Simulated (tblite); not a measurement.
Run report: CHO₂ (charge +1), geometry relaxation

System: CHO₂, charge +1, SMILES [O+]#CO.
Method: GFN2-xTB geometry optimisation, gas phase (tblite 0.8.0).

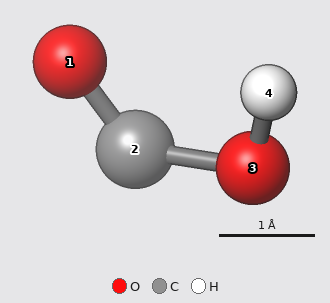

Fig. 1: The input geometry (ball-and-stick view, seen at a tilt; atoms are numbered from 1 in the order of the input).

## Input
```
{"job": {"kind": "relax", "xc": "GFN2-xTB", "basis": "xTB"}, "charge": 1, "multiplicity": 1}
O     -0.675300     1.135200     0.004200
C     -0.421600    -0.012400    -0.032600
O      0.845500    -0.517400    -0.009100
H      1.430800     0.264800    -0.016000
```

The first line tells a small driver script what to run in tblite; the rest is the geometry in Å.

Machine: 1 CPU thread, shared host.

Run as:
```bash
OMP_NUM_THREADS=1 python <driver script> task.json out
```

## Log
```
step      E/eV     max force
  0    -276.12401    9.982
  1    -277.49923    8.511
  2    -275.93942   33.012
  3    -278.12214    5.183
  4    -278.39043    2.817
  5    -278.61004    1.700
  6    -278.83084    5.108
  7    -278.99374    2.130
  8    -279.13975    1.913
  9    -279.19469    1.254
 10    -279.22695    0.809
 11    -279.22988    0.232
 12    -279.23159    0.178
 13    -279.23185    0.038
 14    -279.23187    0.030
 15    -279.23190    0.018
 16    -279.23190    0.008
```

## Trajectory as extended XYZ (Å, eV, eV/Å), 17 frames, from step=0 to step=16
```
4
Properties=species:S:1:pos:R:3:forces:R:3 step=0 energy=-276.12401
O    -0.6753    1.1352    0.0042   -2.5720  -5.1430  -0.2760
C    -0.4216   -0.0124   -0.0326    8.2170   5.6450   0.5130
O     0.8455   -0.5174   -0.0091   -6.5120  -0.3420  -0.2330
H     1.4308    0.2648   -0.0160    0.8670  -0.1590  -0.0040
4
Properties=species:S:1:pos:R:3:forces:R:3 step=1 energy=-277.49923
O    -0.7120    1.0617    0.0003   -6.1210   5.9140   0.0450
C    -0.3042    0.0683   -0.0253    5.4120  -3.3350   0.0820
O     0.7525   -0.5223   -0.0124    0.5870  -0.7430  -0.1340
H     1.4432    0.2625   -0.0161    0.1220  -1.8360   0.0070
4
Properties=species:S:1:pos:R:3:forces:R:3 step=2 energy=-275.93942
O    -0.8303    1.0968   -0.0019    3.8890  -8.1910  -0.1720
C    -0.1380    0.0770   -0.0187  -24.1530  22.5030   0.1890
O     0.6937   -0.5369   -0.0168   19.5200 -12.1140  -0.0150
H     1.4540    0.2334   -0.0160    0.7440  -2.1970  -0.0020
4
Properties=species:S:1:pos:R:3:forces:R:3 step=3 energy=-278.12214
O    -0.8426    1.1062   -0.0018    1.5340  -4.9490  -0.1170
C    -0.2119    0.1311   -0.0185   -1.2950   4.6350   0.1630
O     0.7782   -0.5836   -0.0172   -0.7800   2.2810  -0.0420
H     1.4558    0.2166   -0.0160    0.5410  -1.9670  -0.0040
4
Properties=species:S:1:pos:R:3:forces:R:3 step=4 energy=-278.39043
O    -0.8375    1.0694   -0.0027   -2.6080   1.0640  -0.0130
C    -0.2168    0.1629   -0.0171    2.4360  -0.8210   0.0530
O     0.7720   -0.5451   -0.0177   -0.8950   0.9310  -0.0350
H     1.4618    0.1830   -0.0160    1.0670  -1.1730  -0.0050
4
Properties=species:S:1:pos:R:3:forces:R:3 step=5 energy=-278.61004
O    -0.8934    1.0573   -0.0043   -1.3200   0.0310  -0.0040
C    -0.1815    0.2094   -0.0135    0.7150  -0.0780   0.0120
O     0.7702   -0.5371   -0.0197   -0.8870   0.8610   0.0000
H     1.4841    0.1407   -0.0161    1.4920  -0.8140  -0.0080
4
Properties=species:S:1:pos:R:3:forces:R:3 step=6 energy=-278.83084
O    -1.0358    1.0143   -0.0078    3.3540  -2.3820   0.0590
C    -0.1143    0.3299   -0.0055   -4.6970   2.0040  -0.1080
O     0.7508   -0.4969   -0.0237   -0.0360   1.1260   0.0610
H     1.5786    0.0229   -0.0165    1.3780  -0.7480  -0.0130
4
Properties=species:S:1:pos:R:3:forces:R:3 step=7 energy=-278.99374
O    -1.0239    1.0105   -0.0070    0.5600  -0.5090   0.0430
C    -0.1389    0.3259   -0.0068   -2.0210   0.6670  -0.0770
O     0.7434   -0.4726   -0.0231    0.4190   0.5390   0.0430
H     1.5988    0.0064   -0.0166    1.0410  -0.6960  -0.0100
4
Properties=species:S:1:pos:R:3:forces:R:3 step=8 energy=-279.13975
O    -1.0798    0.9847   -0.0066   -1.1800   0.9330   0.0480
C    -0.1579    0.3785   -0.0060   -0.3100  -0.3770  -0.0760
O     0.7271   -0.4017   -0.0235    1.9090   0.1240   0.0360
H     1.6900   -0.0912   -0.0173   -0.4200  -0.6800  -0.0080
4
Properties=species:S:1:pos:R:3:forces:R:3 step=9 energy=-279.19469
O    -1.1111    0.9763   -0.0060   -0.7440   0.6390   0.0410
C    -0.1669    0.3983   -0.0066   -0.0520  -0.4720  -0.0700
O     0.7390   -0.3653   -0.0232    1.2340   0.2220   0.0320
H     1.7185   -0.1390   -0.0176   -0.4380  -0.3900  -0.0030
4
Properties=species:S:1:pos:R:3:forces:R:3 step=10 energy=-279.22695
O    -1.1359    0.9716   -0.0046   -0.3350   0.2700   0.0210
C    -0.1809    0.4050   -0.0088    0.5560  -0.5860  -0.0410
O     0.7626   -0.3265   -0.0221   -0.3630   0.3640   0.0190
H     1.7336   -0.1799   -0.0180    0.1420  -0.0480   0.0020
4
Properties=species:S:1:pos:R:3:forces:R:3 step=11 energy=-279.22988
O    -1.1502    0.9669   -0.0041    0.1660   0.0000   0.0110
C    -0.1830    0.4119   -0.0096   -0.0140  -0.2140  -0.0240
O     0.7645   -0.3087   -0.0217   -0.0050   0.2320   0.0110
H     1.7481   -0.1999   -0.0181   -0.1470  -0.0170   0.0010
4
Properties=species:S:1:pos:R:3:forces:R:3 step=12 energy=-279.23159
O    -1.1475    0.9679   -0.0038   -0.0170   0.0500   0.0060
C    -0.1854    0.4066   -0.0104    0.0970  -0.1490  -0.0120
O     0.7664   -0.3056   -0.0212   -0.0700   0.0970   0.0050
H     1.7459   -0.1987   -0.0180   -0.0110   0.0010   0.0010
4
Properties=species:S:1:pos:R:3:forces:R:3 step=13 energy=-279.23185
O    -1.1467    0.9682   -0.0036   -0.0240   0.0290   0.0020
C    -0.1863    0.4039   -0.0109    0.0150  -0.0330  -0.0040
O     0.7669   -0.3035   -0.0210   -0.0170  -0.0030   0.0010
H     1.7455   -0.1984   -0.0180    0.0260   0.0070   0.0000
4
Properties=species:S:1:pos:R:3:forces:R:3 step=14 energy=-279.23187
O    -1.1465    0.9685   -0.0035   -0.0210   0.0220   0.0010
C    -0.1866    0.4034   -0.0110    0.0020  -0.0140  -0.0020
O     0.7669   -0.3036   -0.0210    0.0010  -0.0130   0.0000
H     1.7457   -0.1980   -0.0180    0.0170   0.0050   0.0000
4
Properties=species:S:1:pos:R:3:forces:R:3 step=15 energy=-279.23190
O    -1.1461    0.9691   -0.0035   -0.0050   0.0050   0.0000
C    -0.1869    0.4023   -0.0111   -0.0120   0.0070   0.0000
O     0.7667   -0.3043   -0.0209    0.0130  -0.0130   0.0000
H     1.7458   -0.1968   -0.0180    0.0040   0.0020   0.0000
4
Properties=species:S:1:pos:R:3:forces:R:3 step=16 energy=-279.23190
O    -1.1459    0.9693   -0.0034   -0.0010   0.0000   0.0000
C    -0.1870    0.4020   -0.0111   -0.0050   0.0040   0.0010
O     0.7667   -0.3048   -0.0209    0.0060  -0.0050   0.0000
H     1.7457   -0.1963   -0.0180   -0.0010   0.0000   0.0000
```

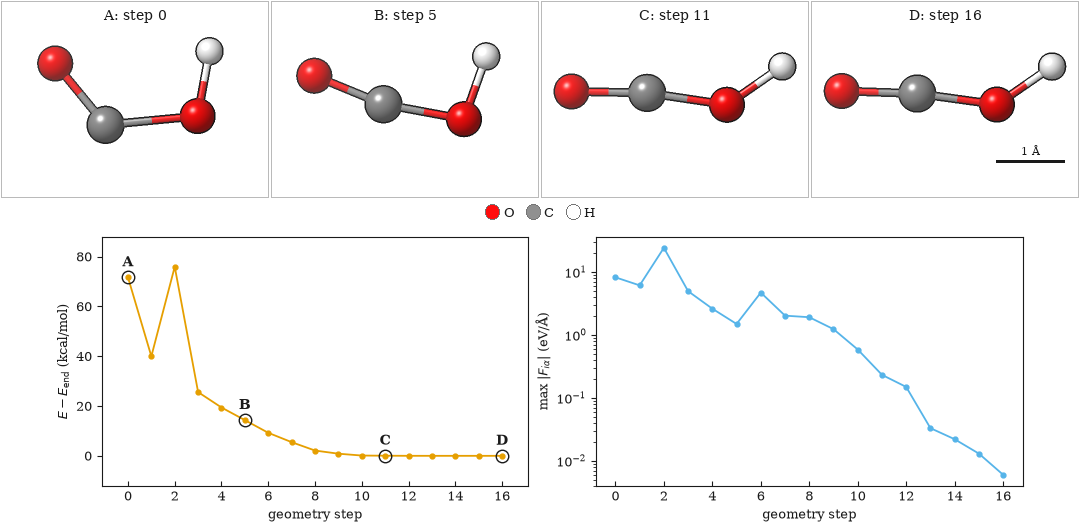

Fig. 2: Frames of the relaxation (ball-and-stick view, seen on its broad side) above the curves, on which the letters mark them (steps are counted from 0).

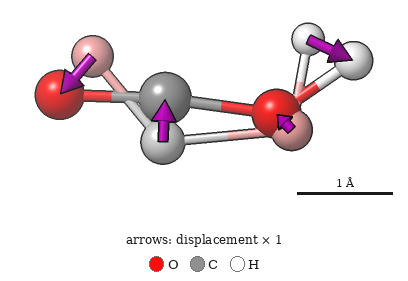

Fig. 3: Start (faint) and end (solid) with the displacements as pink arrows, at true length (ball-and-stick view, seen on its broad side). The two geometries are laid on each other by the best rigid fit. Over 16 geometry steps the energy falls by 71.7 kcal/mol. The largest force component goes from 8.2 to 0.006 eV/Å. The largest moves after the best rigid fit, 0.53 Å, are those of O1 and H4. Largest moves by element: O 0.53 Å, H 0.53 Å, C 0.46 Å. Distances before and after: C2–O3 1.364 → 1.187 Å, O1–C2 1.176 → 1.114 Å, O3–H4 0.977 → 0.985 Å. Among the angles that change: O1–C2–O3 124.1° → 174.1°, C2–O3–H4 105.1° → 137.1°. (Atoms are counted from 1 in the order of the input.)

## Summary

| quantity | value |
| --- | --- |
| outcome | converged |
| total energy | −279.2319 eV |
| peak memory | 0.41 GiB |

Timing: a run of the GFN2-xTB geometry optimisation behind this (4 atoms in its input) took 0.04 s of wall time on one thread of Arm Neoverse V1. The machine was shared with other jobs.
